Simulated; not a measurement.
## 1T-MnSSe monolayer in a perpendicular field

What dipole does a perpendicular field induce in the 1T-MnSSe monolayer? A positive field points along +c.

Main program and level: unnamed code; plane-wave DFT, PBE-D3(BJ), built-in PAW (set soft_1); PAW set soft_1.

**1. The starting structure**

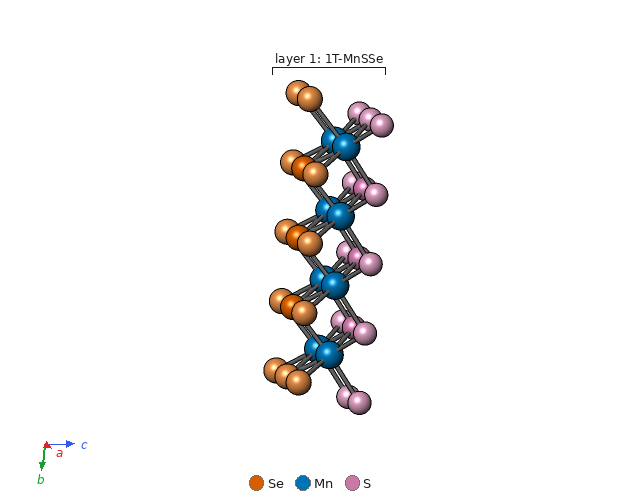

Start, viewed from the side, with the c axis across the page; selenium orange, manganese blue, sulfur pink. 1×3×1 cells are drawn. Some periodic images of atoms are drawn too.

The cell holds 3 atoms: 1 Se, 1 Mn and 1 S. Cell: a = 3.408 Å, b = 3.408 Å, c = 36.426 Å, α = 90.0°, β = 90.0°, γ = 120.0°. Vacuum lies along c.

**2. Relaxing the slab**

The starting cell is a guess, so the in-plane lattice and the atoms are relaxed first, with the slab cut off from its images along the normal.

Input file input.yaml:

```yaml
crystal:
  lattice:
    - [3.4079265, 0.0, 0.0]
    - [-1.70396325, 2.9513509232, 0.0]
    - [0.0, 0.0, 36.4259768943]
  atoms:
    - { symbol: Se, position: [0.6666666667, 0.3333333333, 0.4625819659] }
    - { symbol: Mn, position: [0.0, 0.0, 0.5036194676], spin: 4.0 }
    - { symbol: S, position: [0.3333333333, 0.6666666667, 0.5374180341] }
  periodic: [true, true, false]
magnetization:
  spin_polarized: true
kpoints:
  mp_grid: { grid: [12, 12, 1] }
hamiltonian:
  xc: pbe
  dispersion: d3bj
  pseudopotentials: { kind: paw, paw: { folder: soft_1 } }
scf:
  occupations: { method: fermi_dirac, width: 0.05 }
  convergence: { dr2_threshold: 1.0e-09 }
relax:
  f_tol: 0.004
  max_steps: 90
  cell: {}
output:
  write_potential: true
  write_density: true
  volumetric_format: npy
```

On the command line:

```
dft run input.yaml --threads 2 --pin off --max-ram 3072MiB --backend cpu --events-out ev --progress --plain --runs-dir out
```

Numbers of over 12 decimals in the logs are rounded to 6 here.

Output:

```text
Warning: relax.cell: scf.convergence.dr2_threshold = 1e-9 eV is looser than the 1.8524180076e-10 eV advised for a relaxation that steers and ends on the stress (1e-10 eV for each atom of the cell: 3, times the square of relax.cell.stress_2d_tol = 0.05 N/m over 12.7 Å (the atoms' height at the walk's start and 5 Å past either face), 3.929e-2 GPa, over a crystal's default 0.05). What an SCF threshold leaves in a stress goes as its square root, and in the free energy as the threshold itself, and one threshold admits the most on a small cell: [figures from the program's tests cut] Set scf.convergence.dr2_threshold to 1.8524180076e-10 eV or tighter. [rest of the remark cut]
Engine: dft, aarch64-unknown-linux-gnu
Pseudopotentials: kind: paw
Pseudopotential: Se, paw, valence charge 16, recommended cutoff 420 eV (normal), soft_1/Se.paw
Pseudopotential: Mn, paw, valence charge 15, recommended cutoff 420 eV (normal), soft_1/Mn.paw
Pseudopotential: S, paw, valence charge 6, recommended cutoff 420 eV (normal), soft_1/S.paw
Functional definition: PBE
  parameter kappa = 0.804
  parameter beta = 0.066725
  exchange = pbe_x(kappa = kappa, mu = beta*pi^2/3)
  correlation = pbe_c(beta = beta)
Crystal: 3 atoms, lattice volume = 366.372 Å³
Basis set: ecut = 420 eV, 7165 PW (Γ), exchange–correlation on 48×48×500 points (8 copies of the dense FFT grid, shifted against one another)
Bands: 25, of which v1, the nominal top of the filled ones, is band 19 counted from 1 (18 counted from 0)
Symmetry: 6 space group operations
Space group: P3m1 (ITA 156), of the structure as read, at distance tolerance 7.2e-5 Å
Magnetic group: BNS 156.49 (UNI 1279), of the structure as read, at distance tolerance 7.2e-5 Å
k-points: 19 of 144 (time reversal used)
Non-local potential: Se, projectors of the file, l = 0: 2, l = 1: 2, l = 2: 3, l = 3: 1
Non-local potential: Mn, projectors of the file, l = 0: 3, l = 1: 2, l = 2: 3, l = 3: 1
Non-local potential: S, projectors of the file, l = 0: 2, l = 1: 2, l = 2: 1
PAW form: soft (Blöchl's): semilocal exchange-correlation on the pseudo side does not see the compensation charge
PAW one-centre angular grid: Se, 590 points (default); XC on 64 Gauss nodes
PAW one-centre angular grid: Mn, 590 points (default); XC on 64 Gauss nodes
PAW one-centre angular grid: S, 110 points (default); XC on 64 Gauss nodes
Initial density: superposition of atomic densities (neutral atoms: chi_scale 0, normalization atom)
Starting moments: Σ|m| = 4 μB on 1 of 3 sites
Initial wavefunctions: pseudopotential atomic-orbital guess
Functional: x = pbe(κ = 0.804, μ = 0.219515), c = pbe(β = 0.066725)
SCF iter   1: F=—  HF=-10272.169584 eV  |F-HF|=—  |Δ(HF+E_count)|=         —  Δρ=1.65e-2 (↑1.65e-2 ↓9.38e-3)  dr2=1.64e0  dr2_m=3.34e-1  M=3.015 μB ∫|m|=3.800 μB  β_m=0.30  ethr=3.10e-3  ⟨swp⟩=17.8  Hψ=8363  notcnv=0
Mixer restart at iter 1: flushing history
preconditioner: auto → Resta (q_TF=auto, 1.862 Å⁻¹)  ε∞=1.8  [insulator: Δε(μ)=0.314 eV  Ē_g=9.504 eV  σ=0.050 eV  W_gap=0.54  n_scr=20 (ndim 8)  ℏωp=8.5 eV  f_vac=0.813  D(μ)=0.22/eV (n_scr^D=2)  ε∞_Penn≈1.8  vacuum switching on, ρ_ref=6.6e-3 e/Å³]
spin=Collinear: Resta preconditioning applied to the charge; magnetization (m = ρ↑ − ρ↓) channel mixes plain (no charge-response kernel on spin).
SCF iter   2: F=—  HF=-10271.755554 eV  |F-HF|=—  |Δ(HF+E_count)|=   4.14e-1  Δρ=8.63e-3 (↑6.73e-3 ↓8.63e-3)  dr2=9.15e-1  dr2_m=1.32e-1  M=3.015 μB ∫|m|=3.748 μB  β_m=0.32  ethr=3.10e-3  ⟨swp⟩=3.8  Hψ=1930  notcnv=0  defer=49
preconditioner: auto → LDOS  [metal: Δε(μ)=0.051 eV  Ē_g=9.194 eV  σ=0.050 eV  W_gap=0.24  n_scr=20 (ndim 8)  ℏωp=8.5 eV  f_vac=0.814  D(μ)=0.45/eV (n_scr^D=4)]
spin=Collinear: LDOS preconditioning applied to the charge; magnetization (m = ρ↑ − ρ↓) channel mixes plain (no charge-response kernel on spin).
SCF iter   3: F=—  HF=-10271.878691 eV  |F-HF|=—  |Δ(HF+E_count)|=   1.23e-1  Δρ=6.49e-3 (↑5.45e-3 ↓6.49e-3)  dr2=8.68e-2  dr2_m=9.43e-2  M=3.015 μB ∫|m|=3.687 μB  β_m=0.52  ethr=2.47e-3  ⟨swp⟩=3.1  Hψ=1518  notcnv=0  defer=55
SCF iter   4: F=—  HF=-10272.199158 eV  |F-HF|=—  |Δ(HF+E_count)|=         —  Δρ=7.45e-3 (↑7.45e-3 ↓6.71e-3)  dr2=1.49e-2  dr2_m=1.66e-1  M=2.917 μB ∫|m|=3.294 μB  β_m=0.52  ethr=2.35e-4  ⟨swp⟩=4.6  Hψ=2452  notcnv=0  defer=53
SCF iter   5: F=—  HF=-10272.225473 eV  |F-HF|=—  |Δ(HF+E_count)|=   2.63e-2  Δρ=4.31e-3 (↑4.31e-3 ↓2.58e-3)  dr2=9.39e-3  dr2_m=3.90e-2  M=2.918 μB ∫|m|=3.242 μB  β_m=0.68  ethr=4.02e-5  ⟨swp⟩=4.1  Hψ=2440  notcnv=0  defer=31
SCF iter   6: F=—  HF=-10272.220625 eV  |F-HF|=—  |Δ(HF+E_count)|=   4.85e-3  Δρ=9.75e-4 (↑4.61e-4 ↓9.75e-4)  dr2=1.21e-2  dr2_m=1.07e-3  M=2.900 μB ∫|m|=3.187 μB  β_m=0.69  ethr=2.54e-5  ⟨swp⟩=2.9  Hψ=2101  notcnv=0  defer=29
SCF iter   7: F=—  HF=-10272.221179 eV  |F-HF|=—  |Δ(HF+E_count)|=   5.54e-4  Δρ=3.84e-4 (↑3.84e-4 ↓3.81e-4)  dr2=3.71e-4  dr2_m=4.46e-4  M=2.898 μB ∫|m|=3.171 μB  β_m=0.72  ethr=2.54e-5  ⟨swp⟩=3.1  Hψ=1565  notcnv=0  defer=25
SCF iter   8: F=—  HF=-10272.221353 eV  |F-HF|=—  |Δ(HF+E_count)|=   1.75e-4  Δρ=9.09e-5 (↑4.67e-5 ↓9.09e-5)  dr2=1.92e-4  dr2_m=5.51e-6  M=2.896 μB ∫|m|=3.163 μB  β_m=0.69  ethr=1.00e-6  ⟨swp⟩=3.5  Hψ=2121  notcnv=0  defer=25
SCF iter   9: F=—  HF=-10272.221354 eV  |F-HF|=—  |Δ(HF+E_count)|=   9.67e-7  Δρ=3.61e-5 (↑2.41e-5 ↓3.61e-5)  dr2=9.21e-6  dr2_m=2.27e-6  M=2.896 μB ∫|m|=3.162 μB  β_m=0.70  ethr=5.19e-7  ⟨swp⟩=2.5  Hψ=1366  notcnv=0  defer=25
SCF iter  10: F=—  HF=-10272.221362 eV  |F-HF|=—  |Δ(HF+E_count)|=   7.25e-6  Δρ=1.25e-5 (↑1.10e-5 ↓1.25e-5)  dr2=2.06e-6  dr2_m=5.34e-8  M=2.896 μB ∫|m|=3.162 μB  β_m=0.74  ethr=2.49e-8  ⟨swp⟩=3.3  Hψ=1960  notcnv=0  defer=25
SCF iter  11: F=—  HF=-10272.221362 eV  |F-HF|=—  |Δ(HF+E_count)|=   4.08e-7  Δρ=2.75e-6 (↑1.19e-6 ↓2.75e-6)  dr2=1.85e-8  dr2_m=1.02e-8  M=2.896 μB ∫|m|=3.162 μB  β_m=0.68  ethr=5.58e-9  ⟨swp⟩=3.3  Hψ=2001  notcnv=0  defer=25
SCF iter  12: F=—  HF=-10272.221362 eV  |F-HF|=—  |Δ(HF+E_count)|=   2.56e-9  Δρ=8.63e-7 (↑5.59e-7 ↓8.63e-7)  dr2=2.49e-9  dr2_m=1.22e-9  M=2.896 μB ∫|m|=3.162 μB  β_m=0.80  ethr=4.99e-11  ⟨swp⟩=3.3  Hψ=2031  notcnv=0  defer=25
SCF iter  13: F=—  HF=-10272.221362 eV  |F-HF|=—  |Δ(HF+E_count)|=   3.45e-8  Δρ=3.19e-7 (↑2.06e-7 ↓3.19e-7)  dr2=3.20e-10  dr2_m=1.98e-10  M=2.896 μB ∫|m|=3.162 μB  β_m=0.85  ethr=6.74e-12  ⟨swp⟩=2.9  Hψ=1926  notcnv=0  defer=25
[...]
relax step   5: F+E_penalty+E_count = -10272.23431979 eV  Δ(F+E_penalty+E_count) = -3.566e-4 eV  max|allowed force component| = 1.385e-2 eV/Å  Δτ_max = 0.0040 Å  P = +0.016 N/m  Ω = 352.201 Å³  energy of the carried Pulay correction = +1.393e-3 eV  fix = [c, alpha, beta]  reactions: c +0.000 N/m  (9 SCF iters, accepted)
[...]
relax step   6: F+E_penalty+E_count = -10272.23434278 eV  Δ(F+E_penalty+E_count) = -2.298e-5 eV  max|allowed force component| = 9.681e-6 eV/Å  Δτ_max = 0.0013 Å  P = -0.001 N/m  Ω = 352.086 Å³  energy of the carried Pulay correction = +1.404e-3 eV  fix = [c, alpha, beta]  reactions: c -0.000 N/m  (7 SCF iters, accepted)
Initial wavefunctions: pseudopotential atomic-orbital guess (no wavefunctions were taken with the density)
iter 1 solved again at ethr=1.44e-6 eV; its pass at ethr=3.10e-3 eV (dr2=5.33e-4 eV) is discarded
SCF iter   1: F=—  HF=-10272.233157 eV  |F-HF|=—  |Δ(HF+E_count)|=         —  Δρ=2.21e-5 (↑1.50e-5 ↓2.21e-5)  dr2=3.47e-6  dr2_m=1.12e-7  M=2.768 μB ∫|m|=3.016 μB  β_m=0.65  ethr=1.44e-6  ⟨swp⟩=5.0  Hψ=11403  notcnv=0
spin=Collinear: LDOS preconditioning applied to the charge; magnetization (m = ρ↑ − ρ↓) channel mixes plain (no charge-response kernel on spin).
SCF iter   2: F=—  HF=-10272.233064 eV  |F-HF|=—  |Δ(HF+E_count)|=   9.25e-5  Δρ=1.33e-5 (↑1.33e-5 ↓6.92e-6)  dr2=9.98e-7  dr2_m=6.08e-8  M=2.767 μB ∫|m|=3.015 μB  β_m=0.54  ethr=9.38e-9  ⟨swp⟩=3.4  Hψ=2233  notcnv=0
SCF iter   3: F=—  HF=-10272.233064 eV  |F-HF|=—  |Δ(HF+E_count)|=   5.82e-8  Δρ=3.87e-6 (↑3.87e-6 ↓2.84e-6)  dr2=1.23e-7  dr2_m=1.66e-8  M=2.767 μB ∫|m|=3.015 μB  β_m=0.55  ethr=2.70e-9  ⟨swp⟩=2.8  Hψ=1567  notcnv=0
SCF iter   4: F=—  HF=-10272.233064 eV  |F-HF|=—  |Δ(HF+E_count)|=   3.23e-7  Δρ=2.24e-6 (↑2.24e-6 ↓1.61e-6)  dr2=1.36e-8  dr2_m=9.91e-9  M=2.767 μB ∫|m|=3.015 μB  β_m=0.63  ethr=3.32e-10  ⟨swp⟩=3.0  Hψ=1667  notcnv=0
SCF iter   5: F=—  HF=-10272.233065 eV  |F-HF|=—  |Δ(HF+E_count)|=   1.99e-7  Δρ=1.06e-6 (↑1.06e-6 ↓3.81e-7)  dr2=3.54e-9  dr2_m=1.36e-9  M=2.767 μB ∫|m|=3.015 μB  β_m=0.57  ethr=3.67e-11  ⟨swp⟩=3.3  Hψ=1839  notcnv=0
SCF iter   6: F=—  HF=-10272.233065 eV  |F-HF|=—  |Δ(HF+E_count)|=   2.37e-8  Δρ=2.00e-7 (↑2.00e-7 ↓1.07e-7)  dr2=1.01e-10  dr2_m=6.40e-11  M=2.767 μB ∫|m|=3.015 μB  β_m=0.69  ethr=9.56e-12  ⟨swp⟩=3.1  Hψ=1772  notcnv=0
iter 7 met the thresholds in force, and the SCF goes on: an eigenvalue changes by 0.26 meV, over its tolerance of 0.05 meV (output.eigenvalues, Limitations)
SCF iter   7: F=-10272.233065 eV  HF=-10272.233065 eV  |F-HF|=2.89e-10  |Δ(HF+E_count)|=  2.89e-10  Δρ=5.93e-8 (↑5.93e-8 ↓3.46e-8)  dr2=4.60e-11  dr2_m=1.44e-12  M=2.767 μB ∫|m|=3.015 μB  β_m=0.63  ethr=1.00e-12  ⟨swp⟩=12.3  Hψ=7170  notcnv=0
iter 8 met the thresholds in force, and the SCF goes on: an eigenvalue changes by 0.27 meV, over its tolerance of 0.05 meV (output.eigenvalues, Limitations)
SCF iter   8: F=-10272.233065 eV  HF=-10272.233065 eV  |F-HF|=2.13e-10  |Δ(HF+E_count)|=  5.46e-12  Δρ=3.48e-8 (↑2.03e-8 ↓3.48e-8)  dr2=9.12e-12  dr2_m=5.87e-13  M=2.767 μB ∫|m|=3.015 μB  β_m=1.00  ethr=1.00e-12  ⟨swp⟩=7.0  Hψ=4951  notcnv=0
Mixer restart at iter 8: flushing history
SCF iter   9: F=-10272.233065 eV  HF=-10272.233065 eV  |F-HF|=3.09e-11  |Δ(HF+E_count)|=  2.51e-10  Δρ=3.20e-8 (↑3.20e-8 ↓3.06e-8)  dr2=2.43e-11  dr2_m=2.86e-14  M=2.767 μB ∫|m|=3.015 μB  ethr=1.00e-12  ⟨swp⟩=7.7  Hψ=5113  notcnv=0
SCF 7 converged in 9 iterations: F = -10272.233065 eV  dr2 = 2.43e-11
relax step   7: F+E_penalty+E_count = -10272.23306468 eV  Δ(F+E_penalty+E_count) = +1.278e-3 eV  max|allowed force component| = 8.692e-4 eV/Å  Δτ_max = 0.0000 Å  P = -0.008 N/m  Ω = 352.086 Å³  fix = [c, alpha, beta]  reactions: c -0.000 N/m  stress off target by 8.30e-3 N/m on what of the cell is left free  SCF on the basis re-selected at this cell (its energy is not comparable with the rows above)  (9 SCF iters)
basis re-selected at this cell: Δ(F+E_penalty+E_count) = +1.278e-3 eV, ΔP = -0.008 N/m vs the last step (what re-selecting the basis moved, of the pressure what is left beyond the Pulay correction that the steps carried, after the strain that the cell walked since its last selection, with what the two solves' SCF thresholds leave and, on support functions, any second-order correction that the steps lacked; it is no m [...]
WARN: The output density's exchange-correlation potential varies sharply where the density is thin. Do not read a vacuum level from v_tot or v_xc, or from such a field of the output density. On a cell that repeats whose density bears no net charge and no dipole along the vacuum's axis use v_es (v_loc + v_h of the components); under efield.dipole_correction with no amplitude use v_es + v_field, which holds any externa [...]
SCF converged after 9 iterations
an eigenvalue changed by more than its tolerance at an iteration that met the thresholds in force, so the SCF went on 2 times, its first undamped step at iteration 8: the last check found none over its tolerance
Magnetization: 2.7671 μB (19.8836 up, 17.1164 down)
Absolute magnetization: 3.0142 μB (∫|ρ↑−ρ↓|, with the PAW one-centre terms)
Spin contamination: 0.1083 ħ² per cell (⟨S²⟩ above its minimum at these occupations)
Per-site moments (μB) at R_I (Å): [(-0.039318, 1.013910), (2.600544, 0.954430), (-0.018128, 0.954430)]
Free energy (F): -10272.233065 eV
Harris-Foulkes:  -10272.233065 eV  (|F-HF|=3.09e-11)
Internal energy: -10272.222244 eV  (E = F + TS)
E sigma→0 (E₀):  -10272.227654 eV
Entropy (-TS):   -0.010821 eV (-3.607 meV/atom)
Fermi energy:    -5.260827 eV
--- Per-component energies (eV) ---
  E_band       = -1222.496316
  E_kinetic    = 533.537312
  E_local      = -105081.842795  (includes V_loc(G=0)·N_el)
  E_nonlocal   = 136.264103
  E_hartree    = 52023.445867
  E_xc         = -282.986071
  E_vxc        = -312.369211  (∫ρ·V_xc dr)
  E_paw        = -4064.595433  (= ΣΔE_a)
  E_vpaw       = -544.977630  (= ΣTr[D̂ρ^β])
  E_aug_tail   = -0.000268  (compensation charges beyond the density's cutoff)
  E_ewald      = 46464.649746
  E_disp       = -0.694704  (pairwise vdW)
  E_smearing   = -0.010821  (= −TS)
  E_closure    = -0.000000  (closes the sum)
  Σ components = -10272.233065   (vs F -10272.233065, Δ=0.00e0)
--- Forces (eV/Å), atoms counted from 1 ---
  atom   1  Se     0.00000000     0.00000000    -0.00079332
  atom   2  Mn    -0.00000000    -0.00000000    -0.00007517
  atom   3  S      0.00000000    -0.00000000     0.00086950
  max |Σ_I F_I| component: 1.01e-6 eV/Å
--- 2D stress c σ (N/m, compression-positive) ---
       -0.008304      -0.000000       0.000000
       -0.000000      -0.008304       0.000000
        0.000000       0.000000      -0.000000
  P = ½ c Tr σ = -0.0083 N/m
--- Band table (eV; the first three rows and the last of 38) ---
  k-point 0 ↑: bands = [... 15 lower, -7.8698, -7.4642, -6.6517, -4.9583, -4.9583, -3.0721, -3.0721, -0.8539, ... 2 higher]
  k-point 1 ↑: bands = [... 15 lower, -7.9243, -7.4209, -6.6076, -5.2862, -5.0196, -3.5487, -3.1651, -0.7090, ... 2 higher]
  k-point 2 ↑: bands = [... 15 lower, -8.0440, -7.4878, -6.5292, -5.8463, -5.2373, -4.3494, -3.3416, -0.3293, ... 2 higher]
  k-point 18 ↓: bands = [... 15 lower, -7.9688, -7.8452, -4.5335, -4.2691, -4.1571, -3.4628, -3.0635, 1.3201, ... 2 higher]
  the weakly bound empty levels are not read free of the cell's end (no_gap_told)
--- Relaxed structure (6 steps of the walk, 6 accepted, 1 SCFs on fresh bases) ---
  F+E_penalty+E_count = -10272.23306468 eV   max|allowed force component| = 8.692e-4 eV/Å   (the final SCF, on the basis selected at the relaxed cell)
  cell:  # Å, volume = 352.0860 Å³
    - [3.340823, 0.0, 0]
    - [-1.670411, 2.893237, 0]
    - [0, 0, 36.4259768943]
  atoms:
    - { symbol: Se, position: [0.666667, 0.333333, 0.461628] }
    - { symbol: Mn, position: [0, 0, 0.503454] }
    - { symbol: S, position: [0.333333, 0.666667, 0.538538] }
```

The job ended after 2.3 min (2 threads of Arm Neoverse V1, shared host; peak memory 0.73 GiB).

Relaxation path:

```csv
step,energy less that of the first step (eV),largest force component (eV/Å),volume (Å³)
1,0.0000,0.1455,366.37
2,-0.0082,0.0483,360.85
3,-0.0118,0.1285,354.69
4,-0.0126,0.0655,353.05
5,-0.0130,0.0139,352.20
6,-0.0130,0.0000,352.09
7*,-0.0117,0.0009,352.09
```

Relaxation steps marked * repeat the geometry before them on a plane-wave basis chosen anew for their cell, so energy and pressure can jump there.

The run keeps the 6 symmetry operations that it works with, so distortions that break them were not tested.

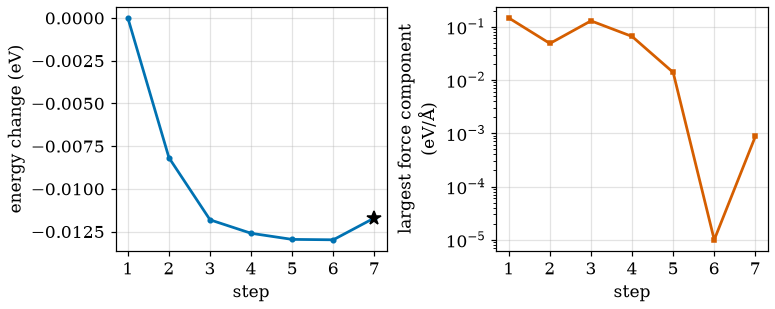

Energy and largest force along the relaxation. Stars mark steps on a basis chosen anew.

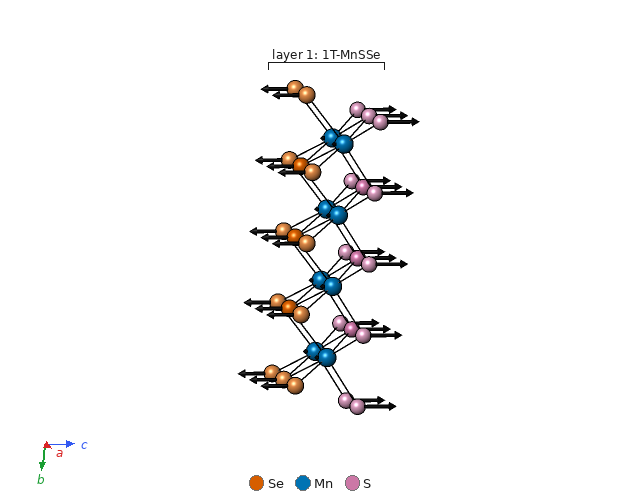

Displacements in the relaxation, exaggerated, measured against the changing cell; the longest in the cell stands for 0.04 Å. 1×3×1 cells are drawn. Some periodic images of atoms are drawn too.

```csv
cell as run,before,after,change
a (Å),3.408,3.341,-2.0 %
b (Å),3.408,3.341,-2.0 %
```

The atoms that moved most (Å, along periodic axes as changes of fractional coordinates times the final cell, across vacuum about the mean position):

```csv
atom,dx,dy,dz,length
S3,0.000,0.000,0.041,0.041
Se1,0.000,0.000,-0.035,0.035
Mn2,0.000,0.000,-0.006,0.006
```

Final coordinates:

```
Se Mn S
1.0
     3.34082    0.00000    0.00000
    -1.67041    2.89324    0.00000
     0.00000    0.00000   36.42598
Se Mn S
1 1 1
Direct
  0.66667 0.33333 0.46163
  0.00000 0.00000 0.50345
  0.33333 0.66667 0.53854
```

This step gave:

* energy at zero smearing: -10272.2277 eV
* total moment: 2.767 μB
* site moments: -0.03932, 2.601, -0.01813 μB

Site moment by atom:

```csv
atom,site moment (μB)
Se1,-0.04
Mn2,2.60
S3,-0.02
```

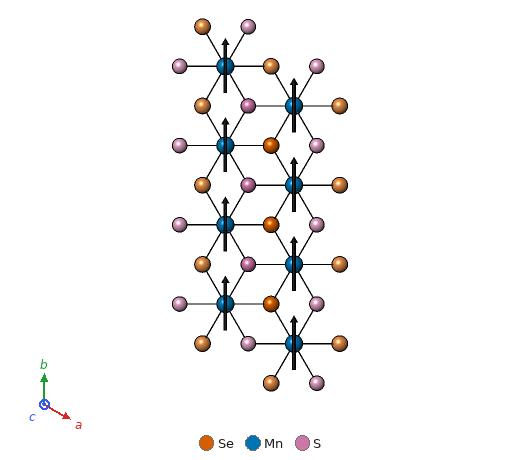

Site moment as arrows, the longest 2.60 μB. Up and down stand for the sign. Arrows give size and sign along the axis of quantisation, drawn up and down the page. 1×3×1 cells are drawn. Some periodic images of atoms are drawn too.

The lattice constant a goes from 3.408 to 3.341 Å.

(Continued in part 2 of 3.)

[Logs are printed without paths, hosts, clocks, repeated set-up lines and the standing remarks that a program may print on its own settings, such as how far it seeks lower states.]

[Hosts, paths, dates, database ids (printed as entryN), source tags and the programs' standing remarks are cut or masked in the printed files.]

[Maps of the electrostatic potential energy from the program leave out the sawtooth potential of an applied field or a dipole correction, so their vacuum need not be flat; planar profiles and work functions include it.]
